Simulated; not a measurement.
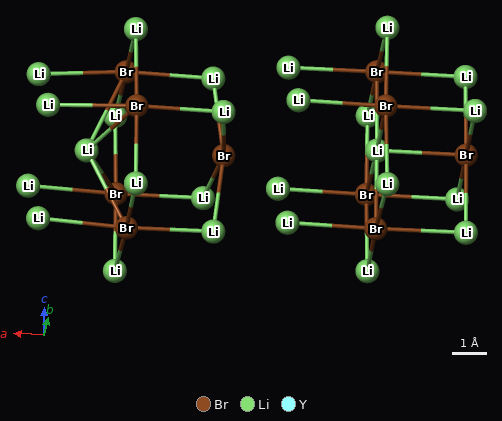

Two geometries of a defect cell of composition Br31Li31Y (cell charge −1), drawn at one scale. One is the start of a relaxation, the other its converged end. Style: ball-and-stick. Shown: the atoms within 4.2 Å of the atom that moves most (axes of the cell of the calculation (origin shifted)), from a free direction.

Level of theory: DFT, PBEsol, PAW, plane waves. Set-up: plane-wave cutoff 420 eV; k-point mesh 1 × 1 × 1; mesh shifted by (0.25, 0.25, 0.25); collinear spin; atoms relaxed in a fixed cell; force threshold 0.03 eV/Å; at most 80 steps.

Q: Which of the two is the end point?

A: The left one is the relaxed one. After 9 accepted moves (10 points after the start) the energy has fallen by 1.789 eV per cell of the calculation. Largest force component: 1.8 eV/Å at the start, 0.016 eV/Å at the end. The line search rejected the trial step at point 8 of the run. A Li atom moves most: 1.19 Å along +a. By element the largest moves are Li 1.19 Å, Y 0.68 Å, Br 0.26 Å. The lattice vectors keep their values. Among the contacts that change: Br–Li 2.711 → 4.155 Å, Br–Li 2.693 → 3.015 Å, Br–Li 2.729 → 3.015 Å, Br–Li 2.708 → 2.899 Å. Bonds break: Br–Li (2.71 → 4.15 Å). Among the angles between lasting bonds that change: Br–Li–Br 178.8° → 132.0°, Br–Li–Br 89.5° → 78.7°, Br–Li–Br 90.6° → 80.5°.

Limits of the set-up: the cell is charged, on a uniform background, and energies carry no finite-size correction.

Time and hardware: a run of the PBEsol relaxation behind this (63 atoms in its input) took 12 s of wall time on one NVIDIA GB200 GPU, with 8 threads of Arm Neoverse V2. The command was `dft run in.yaml --threads 8 --pin off --max-ram 118750MiB --runs-dir r --events-out ev --progress --plain --backend cuda --devices 0, --max-vram 170GiB`. The host was shared, and the program was a development build.
